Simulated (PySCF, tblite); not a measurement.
# C₂H₅P: metal-cation adducts, part 3 of 3

tblite 0.8.0 and PySCF 2.14.0. Atoms count from 0. Earlier steps stand in the parts before.

## (17) Optimising the geometry with GFN2-xTB

This step treats C₂H₅PRb+, `C1CP1.[Rb+]`.

The job: settings as JSON, then the geometry in Å.

```
{"job": {"kind": "relax", "xc": "GFN2-xTB", "basis": "xTB"}, "charge": 1, "multiplicity": 1}
C     -0.652000    -0.471800    -0.000300
C      0.079000     0.820300    -0.113700
P      1.046600    -0.669100    -0.735500
H     -0.847100    -0.880800     0.974300
H     -1.499400    -0.626800    -0.682400
H     -0.228100     1.531000    -0.863800
H      0.445700     1.283800     0.821200
H      1.698600    -0.950200     0.500900
Rb     3.134100    -1.323100    -3.379400
```

The log of the run:

```text
step      E/eV     max force
  0    -249.50158    1.337
  1    -249.54880    0.734
  2    -249.56464    0.249
  3    -249.56732    0.247
  4    -249.57090    0.242
  5    -249.57739    0.307
  6    -249.58729    0.413
  7    -249.59926    0.360
  8    -249.60918    0.258
  9    -249.61582    0.231
 10    -249.61896    0.158
 11    -249.62092    0.137
 12    -249.62340    0.132
 13    -249.62580    0.144
 14    -249.62794    0.148
 15    -249.62983    0.134
 16    -249.63206    0.171
 17    -249.63494    0.226
 18    -249.63832    0.226
 19    -249.64141    0.145
 20    -249.64362    0.157
 21    -249.64536    0.156
 22    -249.64797    0.223
 23    -249.65188    0.277
 24    -249.65596    0.233
 25    -249.65916    0.157
 26    -249.66188    0.170
 27    -249.66440    0.199
 28    -249.66655    0.149
 29    -249.66771    0.080
 30    -249.66806    0.034
 31    -249.66817    0.034
 32    -249.66825    0.029
 33    -249.66833    0.021
 34    -249.66838    0.016
 35    -249.66842    0.021
 36    -249.66846    0.021
 37    -249.66849    0.017
 38    -249.66852    0.012
 39    -249.66853    0.010
 40    -249.66855    0.009
```

Along the way: (not every step is listed)

| step | energy from step 0 (eV) | largest force (eV/Å) |
| --- | --- | --- |
| 0 | 0.0000 | 1.3372 |
| 1 | -0.0472 | 0.7344 |
| 2 | -0.0631 | 0.2490 |
| 3 | -0.0657 | 0.2474 |
| 4 | -0.0693 | 0.2416 |
| 5 | -0.0758 | 0.3070 |
| 6 | -0.0857 | 0.4132 |
| 7 | -0.0977 | 0.3603 |
| 8 | -0.1076 | 0.2578 |
| 10 | -0.1174 | 0.1579 |
| 12 | -0.1218 | 0.1320 |
| 14 | -0.1264 | 0.1476 |
| 16 | -0.1305 | 0.1715 |
| 18 | -0.1367 | 0.2257 |
| 20 | -0.1420 | 0.1567 |
| 22 | -0.1464 | 0.2233 |
| 24 | -0.1544 | 0.2327 |
| 26 | -0.1603 | 0.1701 |
| 28 | -0.1650 | 0.1485 |
| 30 | -0.1665 | 0.0341 |
| 32 | -0.1667 | 0.0290 |
| 34 | -0.1668 | 0.0157 |
| 35 | -0.1668 | 0.0209 |
| 36 | -0.1669 | 0.0212 |
| 37 | -0.1669 | 0.0167 |
| 38 | -0.1669 | 0.0121 |
| 39 | -0.1670 | 0.0099 |
| 40 | -0.1670 | 0.0094 |

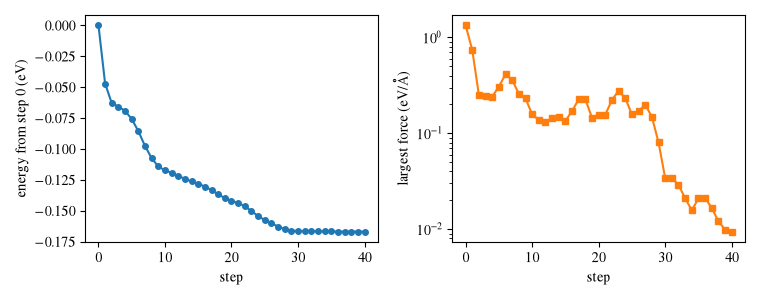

Energy and largest force along the relaxation.

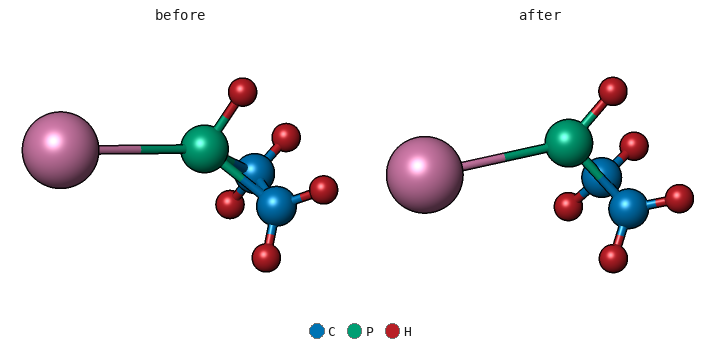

The geometry before (left) and after (right).

Close pairs (by a distance rule), those that changed most:

```csv
bond,before (Å),after (Å),change (Å)
P2–Rb8,3.432,3.191,-0.240
C1–P2,1.882,1.831,-0.051
P2–H7,1.426,1.388,-0.038
C0–P2,1.861,1.830,-0.032
C1–H6,1.106,1.083,-0.024
C0–C1,1.489,1.505,+0.016
C0–H4,1.099,1.083,-0.016
C0–H3,1.075,1.083,+0.008
```

The next job starts from the end point, and lists it.

## (18) Infrared spectrum with GFN2-xTB

The job: settings as JSON, then the geometry in Å.

```
{"job": {"kind": "ir", "xc": "GFN2-xTB", "basis": "xTB"}, "charge": 1, "multiplicity": 1}
C     -0.546967    -0.522511    -0.119034
C      0.173521     0.799218    -0.125734
P      1.246382    -0.645725    -0.461014
H     -0.891506    -0.910484     0.831215
H     -1.219929    -0.730423    -0.941860
H     -0.020527     1.470703    -0.953630
H      0.315317     1.307118     0.819684
H      1.673527    -0.873125     0.840095
Rb     2.447674    -1.181501    -3.368446
```

The log of the run:

```text
mode    cm-1     km/mol
  1      53.9      2.64
  2      65.2      4.28
  3     123.8      2.12
  4     610.3      0.43
  5     694.4      2.23
  6     734.5      8.43
  7     782.4      7.81
  8     811.5      0.61
  9     881.8      3.93
 10     969.5     32.37
 11    1006.4      9.58
 12    1016.1     14.54
 13    1122.5      0.00
 14    1135.4      7.49
 15    1382.7      5.93
 16    1410.7      0.04
 17    2330.0     77.55
 18    3033.9      0.59
 19    3039.9      6.72
 20    3054.2      1.19
 21    3068.5      1.46
ZPE 163.455  H(298)-E 181.451  G(298)-E 80.837 kJ/mol  S 337.46 J/(mol K)
```

The strongest bands and the atoms that carry them (share of the mass-weighted mode):

| cm⁻¹ | km/mol | atoms |
| --- | --- | --- |
| 734 | 8.4 | C0 35 %, C1 33 %, P2 12 % |
| 782 | 7.8 | H3 23 %, H6 23 %, H4 20 %, H5 20 % |
| 970 | 32.4 | H7 42 %, H3 21 %, H6 21 % |
| 1006 | 9.6 | H5 32 %, H4 30 %, H7 11 % |
| 1016 | 14.5 | H4 21 %, H5 19 %, H3 16 %, H6 15 % |
| 1135 | 7.5 | C0 37 %, C1 37 % |
| 2330 | 77.5 | H7 97 % |
| 3040 | 6.7 | H4 51 %, H3 25 %, H5 13 % |

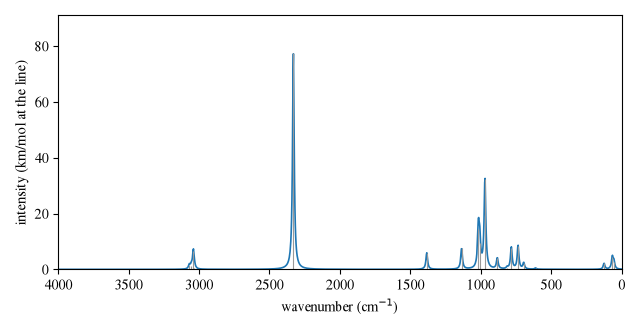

The infrared spectrum from these modes, unscaled. Lines are broadened to a width of 14 cm⁻¹ (Lorentzian).

## (19) Optimising the geometry at PBE0-D3(BJ)/def2-SVP

This step treats C2H5PRb+, `C1CP1.[Rb+]`.

Settings changed since step 18:

```diff
@@ -1,2 +1,2 @@
-{"job": {"kind": "ir", "xc": "GFN2-xTB", "basis": "xTB"}, "charge": 1, "multiplicity": 1}
+{"job": {"xc": "PBE0", "basis": "def2-SVP", "d3": "d3bj", "grid": 1, "kind": "geom"}, "charge": 1, "multiplicity": 1}
 C     -0.546967    -0.522511    -0.119034
```

The log of the run:

```text
step   0  E = -444.10106570  max force = 0.013754
step   1  E = -444.10452427  max force = 0.002429
step   2  E = -444.10468137  max force = 0.000608
step   3  E = -444.10475722  max force = 0.000683
step   4  E = -444.10476715  max force = 0.000349
optimisation converged
```

Wall time 29 s (1 thread of Arm Neoverse N1, shared host).

Along the way:

| step | energy from step 0 (eV) | largest force component (eV/Å) |
| --- | --- | --- |
| 0 | 0.0000 | 0.7073 |
| 1 | -0.0941 | 0.1249 |
| 2 | -0.0984 | 0.0313 |
| 3 | -0.1005 | 0.0351 |
| 4 | -0.1007 | 0.0179 |

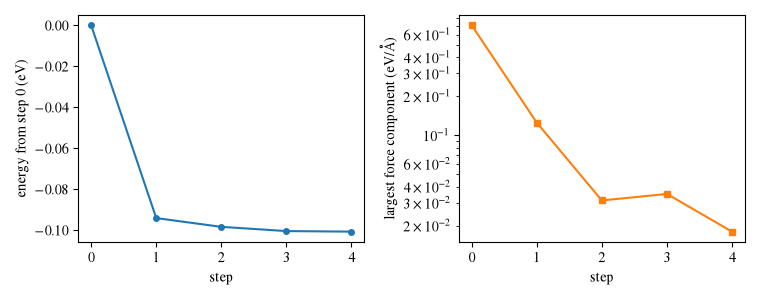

Energy and largest force along the relaxation.

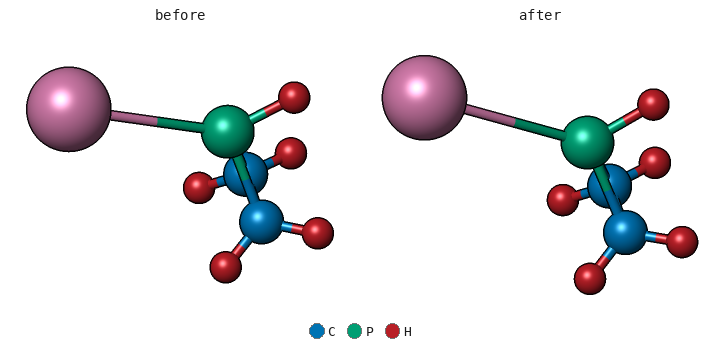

The geometry before (left) and after (right).

Close pairs (by a distance rule), those that changed most:

```
  bond  before (Å)  after (Å)  change (Å)
P2–Rb8       3.191      3.439      +0.248
 P2–H7       1.388      1.421      +0.033
 C0–P2       1.830      1.858      +0.028
 C1–P2       1.831      1.859      +0.028
 C0–C1       1.505      1.486      -0.020
 C0–H4       1.083      1.094      +0.011
 C1–H6       1.083      1.094      +0.011
 C1–H5       1.083      1.094      +0.011
```

The final coordinates are the input of the step that follows.

```
                         at the end point                 value
  point group (found at 0.08 Å tolerance)                    Cs
rotational constants (GHz, main isotopes)  12.552, 0.797, 0.796
```

## (20) Harmonic vibrations (C2H5PRb+): PBE0-D3(BJ)/def2-SVP

The job: settings as JSON, then the geometry in Å.

```
{"job": {"xc": "PBE0", "basis": "def2-SVP", "d3": "d3bj", "grid": 2, "kind": "hessian"}, "charge": 1, "multiplicity": 1}
C     -0.613019    -0.464883    -0.096235
C      0.108786     0.833569    -0.098849
P      1.191497    -0.619784    -0.511222
H     -0.928312    -0.886989     0.861990
H     -1.302216    -0.675193    -0.919947
H     -0.079068     1.527628    -0.924007
H      0.301223     1.327500     0.857629
H      1.693438    -0.893316     0.789886
Rb     2.801671    -1.435728    -3.438930
```

The log of the run:

```text
coarse grid: 37224 points
cycle   1  E = -444.0827529041  dE = -2.451e+00  |g| = 2.631e-01  |ddm| = 3.063e+00
cycle   2  E = -444.0951876528  dE = -1.243e-02  |g| = 1.823e-01  |ddm| = 6.043e-01
cycle   3  E = -444.1026968512  dE = -7.509e-03  |g| = 8.286e-02  |ddm| = 2.626e-01
cycle   4  E = -444.1047172681  dE = -2.020e-03  |g| = 1.189e-02  |ddm| = 1.124e-01
cycle   5  E = -444.1047615091  dE = -4.424e-05  |g| = 4.177e-03  |ddm| = 2.469e-02
cycle   6  E = -444.1047671179  dE = -5.609e-06  |g| = 3.225e-04  |ddm| = 6.198e-03
final grid: 75248 points
cycle   7  E = -444.1047589882  dE = -5.937e-08  |g| = 2.702e-04  |ddm| = 1.332e-03
cycle   8  E = -444.1047589804  dE =  7.731e-09  |g| = 3.200e-04  |ddm| = 7.649e-04
cycle   9  E = -444.1047590095  dE = -2.909e-08  |g| = 5.576e-05  |ddm| = 4.000e-04
cycle  10  E = -444.1047590104  dE = -8.661e-10  |g| = 7.765e-06  |ddm| = 6.719e-05
cycle  11  E = -444.1047590104  dE = -2.001e-11  |g| = 2.003e-06  |ddm| = 1.512e-05
converged SCF energy = -444.1047590104

mode    cm-1
  1      54.4
  2      59.8
  3     108.6
  4     581.9
  5     640.2
  6     682.5
  7     784.4
  8     800.3
  9     922.5
 10    1001.0
 11    1018.9
 12    1043.7
 13    1133.8
 14    1193.0
 15    1417.1
 16    1452.2
 17    2449.4
 18    3157.9
 19    3160.4
 20    3255.4
 21    3265.2
ZPE 168.569  H(298)-E 186.762  G(298)-E 85.467 kJ/mol  S 339.75 J/(mol K)
```

Run time: 2.8 min. Hardware: 1 thread of Arm Neoverse N1, shared host; peak memory 1.4 GiB.

Zero-point energy 168.57 kJ/mol (xTB gave 163.46).

## (21) Single point (C2H5PRb+): wB97X-D3(BJ)/def2-TZVP

Geometry: PBE0-D3(BJ)/def2-SVP.

Settings changed since step 20:

```diff
@@ -1,2 +1,2 @@
-{"job": {"xc": "PBE0", "basis": "def2-SVP", "d3": "d3bj", "grid": 2, "kind": "hessian"}, "charge": 1, "multiplicity": 1}
+{"job": {"kind": "sp", "xc": "wB97X", "basis": "def2-TZVP", "d3": "d3bj", "grid": 2}, "charge": 1, "multiplicity": 1}
 C     -0.613019    -0.464883    -0.096235
```

The log of the run:

```text
coarse grid: 37224 points
cycle   1  E = -444.5979338818  dE = -2.250e+00  |g| = 3.104e-01  |ddm| = 2.920e+00
cycle   2  E = -444.6217675555  dE = -2.383e-02  |g| = 1.054e-01  |ddm| = 5.103e-01
cycle   3  E = -444.6240382154  dE = -2.271e-03  |g| = 5.527e-02  |ddm| = 1.360e-01
cycle   4  E = -444.6248892998  dE = -8.511e-04  |g| = 1.237e-02  |ddm| = 4.546e-02
cycle   5  E = -444.6249440391  dE = -5.474e-05  |g| = 2.561e-03  |ddm| = 1.954e-02
cycle   6  E = -444.6249495705  dE = -5.531e-06  |g| = 8.475e-04  |ddm| = 9.033e-03
final grid: 75248 points
cycle   7  E = -444.6249342127  dE = -5.572e-07  |g| = 4.579e-04  |ddm| = 2.373e-03
cycle   8  E = -444.6249343167  dE = -1.039e-07  |g| = 3.690e-04  |ddm| = 1.071e-03
cycle   9  E = -444.6249343552  dE = -3.856e-08  |g| = 8.835e-05  |ddm| = 3.345e-04
cycle  10  E = -444.6249343664  dE = -1.119e-08  |g| = 4.238e-05  |ddm| = 4.026e-04
cycle  11  E = -444.6249343674  dE = -9.842e-10  |g| = 4.864e-06  |ddm| = 1.212e-04
converged SCF energy = -444.6249343674
```

It took 11 s on 1 thread of Arm Neoverse N1, shared host; peak memory 0.73 GiB.

## (22) Metal-cation adducts: wB97X-D3(BJ)/def2-TZVP

This step combines the energies above: geometries from PBE0-D3(BJ)/def2-SVP, zero-point and thermal terms from PBE0-D3(BJ)/def2-SVP.

The job: settings as JSON, then the geometry in Å.

```
{"job": {"kind": "mc", "partners": ["Cu+", "Li+", "Rb+"], "geom": {"xc": "PBE0", "basis": "def2-SVP", "d3": "d3bj", "grid": 1}, "hess": 1, "level": {"xc": "wB97X", "basis": "def2-TZVP", "d3": "d3bj"}}, "charge": 0, "multiplicity": 1}
C     -0.668214    -0.465683     0.004964
C      0.089704     0.811613    -0.090646
P      1.029120    -0.661506    -0.738697
H     -0.844641    -0.895411     0.994875
H     -1.496178    -0.622941    -0.693747
H     -0.217056     1.532765    -0.855012
H      0.445314     1.277997     0.832232
H      1.687202    -0.959262     0.495866
```

Output (the driver's rows laid out field by field):

```text
metal-cation adducts, wB97X-D3(BJ)/def2-TZVP // PBE0-D3(BJ)/def2-SVP

row 1
  formula                 C2H5CuP
  charge                  1
  multiplicity            1
  smiles                  C1CP1.[Cu+]
  kept                    yes
  pieces                  1
  point_group             Cs
  partner                 Cu+
  start_atom              2
  bound_to                2 P 2.203
  nearest                 2 P 2.203
  parent_bonds_kept       yes
  electronic              263.82
  enthalpy                261.15
  free_energy             229.36
  partner_charge          0.68

row 2
  formula                 C2H5LiP
  charge                  1
  multiplicity            1
  smiles                  C1CP1.[Li+]
  kept                    yes
  pieces                  1
  point_group             Cs
  partner                 Li+
  start_atom              2
  bound_to                2 P 2.441
  nearest                 2 P 2.441
  parent_bonds_kept       yes
  electronic              140.37
  enthalpy                137.4
  free_energy             108.85
  partner_charge          0.861

row 3
  formula                 C2H5PRb
  charge                  1
  multiplicity            1
  smiles                  C1CP1.[Rb+]
  kept                    yes
  pieces                  1
  point_group             Cs
  partner                 Rb+
  start_atom              2
  bound_to                2 P 3.439
  nearest                 2 P 3.439
  parent_bonds_kept       yes
  electronic              62.46
  enthalpy                60.49
  free_energy             33.94
```

Run time: 12 min. Hardware: 1 thread of Arm Neoverse N1, shared host.

Some single points behind these values are not shown above.

Energy given off on binding (kJ/mol, gas phase, 298 K for the thermal columns):

```
partner  nearest atom  electronic  enthalpy  free energy
    Cu+    P2, 2.20 Å       263.8     261.1        229.4
    Li+    P2, 2.44 Å       140.4     137.4        108.8
    Rb+    P2, 3.44 Å        62.5      60.5         33.9
```

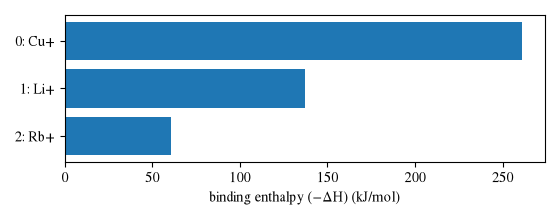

Energy given off on binding, as enthalpies.

## (23) Summary of results

This closing draws on all 3 parts.

| quantity | value |
| --- | --- |
| strongest single infrared mode (GFN2-xTB) | 2239 cm⁻¹, 202 km/mol |
| zero-point energy (GFN2-xTB) | 38.8 kcal/mol |
| point group | Cs |
| rotational constants (main isotopes) | 20.18, 9.75, 7.63 GHz |
| surface potential, least and greatest | -0.82 V and 0.91 V |
| binding enthalpy (−ΔH), Cu+ (wB97X-D3(BJ)/def2-TZVP) | 261.1 kJ/mol |
| binding enthalpy (−ΔH), Li+ (wB97X-D3(BJ)/def2-TZVP) | 137.4 kJ/mol |
| binding enthalpy (−ΔH), Rb+ (wB97X-D3(BJ)/def2-TZVP) | 60.5 kJ/mol |

In words: All 18 modes are real, so the xTB geometry is a minimum. The strongest single mode, at 2239 cm⁻¹, moves mainly H7. Unscaled tight-binding wavenumbers are off by several per cent, some by more. Its intensities can rank the bands wrongly. The optimisation took 3 steps and gained 0.028 eV; among the close pairs (by a distance rule), P2–H7 changed most, from 1.402 to 1.430 Å (PBE0/def2-SVP). Steps that list no spin-orbit terms leave them out, which matters at and beside the heavy atoms. At wB97X-D3(BJ)/def2-TZVP the binding enthalpy (−ΔH) runs from 60.5 kJ/mol (Rb+) to 261.1 kJ/mol (Cu+).
